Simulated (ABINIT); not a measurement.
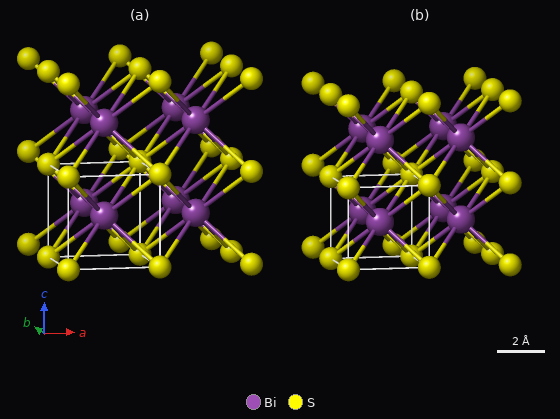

The structure of crystalline BiS (a generated structure, set up in Pm-3m) before (left) and after (right) a relaxation, at one scale.

A ball-and-stick model of the cell of the calculation, repeated 2 × 2 × 2 with one cell outlined, seen slightly off an axis.

The run lets cell and atoms move.

All numbers below come from Kohn-Sham DFT of a periodic cell, PBE with D3(BJ), PseudoDojo NC SR PBE v0.4.1 standard in ABINIT 10.8.3.

Input file:
```
# Pseudopotentials
pp_dirpath "./"
pseudos "Bi.upf, S.upf"

# Structure
acell 7.5644684947 7.5644684947 7.5644684947
rprim
     1.0000000000     0.0000000000     0.0000000000
     0.0000000000     1.0000000000     0.0000000000
     0.0000000000     0.0000000000     1.0000000000
ntypat 2
znucl 83 16
natom 2
typat 1 2
chkprim 0
chksymtnons 0
tolsym 1.0e-6
xred
            1/2            1/2            1/2
            0.0            0.0            0.0

# Plane-wave basis
ecut 897.975746 eV
ecutsm 0.5

# k points
kptopt 1
ngkpt 5 5 5
nshiftk 1
shiftk 0.0 0.0 0.0

# Exchange and correlation
ixc 11
vdw_xc 7

# Bands and occupations
nband 15
occopt 3
tsmear 0.05 eV

# SCF cycle
nstep 80
tolvrs 1.0e-12

# Output
iomode 3
prteig 0
prtebands 0
prtwf 0
prtden 0

# Relaxation
ionmov 2
optcell 2
ntime 50
tolmxf 2.0e-5
dilatmx 1.08
```

Run as
```bash
abinit run.abi > log 2>&1
```

Q: Describe what moved and what it gained.

A: The atoms keep their places relative to the cell (all moves are under 0.005 Å). The volume changes by −31.0 %, with a = b = c 4.003 → 3.537 Å (−11.6 %). Near-neighbour distances that change, for instance: Bi–S 3.467 → 3.063 Å. The space group stays Pm-3m (No. 221). Over 11 geometry steps the energy falls by 1.102 eV per cell of the calculation. All forces vanish by symmetry, so only the cell relaxes. Pressure: −11.90 GPa at the start and 0.00 GPa at the end. At step 2 the optimiser overshot: the energy rose above the start, and later steps came back.

The PBE+D3(BJ) cell relaxation behind this (2 atoms in its input) took 4.4 min of wall time on one thread of Intel Xeon Platinum 8488C (Sapphire Rapids). The host was shared with other jobs, which can slow a run.
